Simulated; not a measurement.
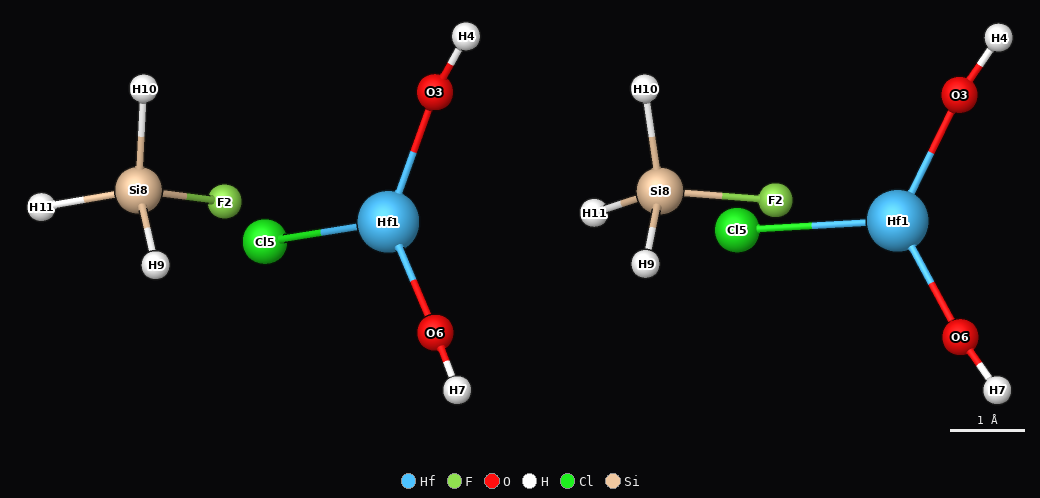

Two geometries of HfSiH$_{5}$O$_{2}$ClF (multiplicity 2), drawn at one scale. One is the start of a relaxation, the other its converged end. A ball-and-stick model, seen from a free direction.

The calculation used UKS PBE/def2-SVP. Settings: collinear spin; force threshold 0.03 eV/Å; at most 50 steps.

Question: Which one is relaxed?

Answer: The right one is the relaxed one. The run was meant to prepare an end point of a later path (reaction) calculation, from a guessed geometry; whether the relaxed structure still is that end point isn't judged here. After 15 geometry steps the energy has fallen by 0.88 kcal/mol. Largest force component: 0.99 eV/Å at the start, 0.028 eV/Å at the end. The forces were under the threshold at step 3 (counted from 0), but the run went on from there. The largest move after the best rigid fit is that of Cl5, 1.13 Å. By element the largest moves are Cl 1.13 Å, H 0.77 Å, F 0.64 Å, Hf 0.26 Å, O 0.15 Å, Si 0.12 Å. Near-neighbour distances that change, for instance: Hf1–F2 3.180 → 3.030 Å, F2–Si8 1.623 → 1.660 Å, Hf1–Cl5 2.384 → 2.394 Å. Among the angles between lasting bonds that change: Hf1–O3–H4 164.8° → 170.3°, Hf1–O6–H7 177.8° → 173.0°.

Limits of the set-up: the start holds two separate molecules, 3.2 Å apart at their closest, whose relative position is a soft coordinate and is computed without a dispersion correction.

Timing: the PBE/def2-SVP relaxation behind this (11 atoms in its input) took 39 s on 4 threads of Intel Xeon Platinum 8488C (Sapphire Rapids), with a peak memory of 0.28 GiB. Command: `dft run input.yaml --threads 4 --pin off --max-ram 5120MiB --backend cpu --events-out ev --progress --plain --runs-dir out`. The host was shared, so the time is rough. The program was a development build.
